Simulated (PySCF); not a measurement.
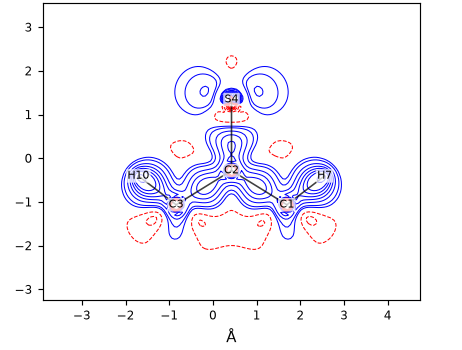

*C$_{3}$H$_{6}$S, SMILES `CC(C)=S`. Deformation density (molecule less spherical, spin-averaged free atoms) in the plane of C1, C2, C3, S4, H7 and H10; contours at ±0.05 to ±0.8 e/Å³; solid blue lines: gain, dashed red lines: loss.*

PySCF calculation, PBE/aug-cc-pVDZ, gas phase; geometry: GFN2-xTB. This is a single-reference result, which may miss multireference character in this system. No frequency check shows the geometry to be a minimum. GFN2-xTB bond lengths at metals and heavier atoms can be off by up to 0.1 Å and shapes distorted, which carries into these values.

Question: Describe the bonding that the map shows.

Answer: C1–H7 and C3–H10: +0.67 e/Å³ at the bond critical point (bond length 1.09 Å). C1–C2 and C2–C3: +0.47 e/Å³ at the bond critical point (bond length 1.49 Å). C2–S4: +0.08 e/Å³ at the bond critical point (bond length 1.62 Å); up to 0.6 Å beside the axis the gain reaches +0.42 e/Å³. In all, 2.1 electrons gather in the regions of gain relative to the promolecule. A small or negative value marks a very polar bond, one between electron-rich atoms, whose free-atom densities already overlap strongly, a long bond to a heavier atom, or a closed-shell contact such as a hydrogen bond.

Question: Where do the Hirshfeld charges lie?

Answer: The highest Hirshfeld charge is on H5, H6, H8 and H9 (+0.05 e), the lowest on S4 (−0.12 e).

Timing: the PySCF run behind this (10 atoms in its input) took 17 s (wall time) on one thread of Arm Neoverse V2. The host was shared, so the time is rough.
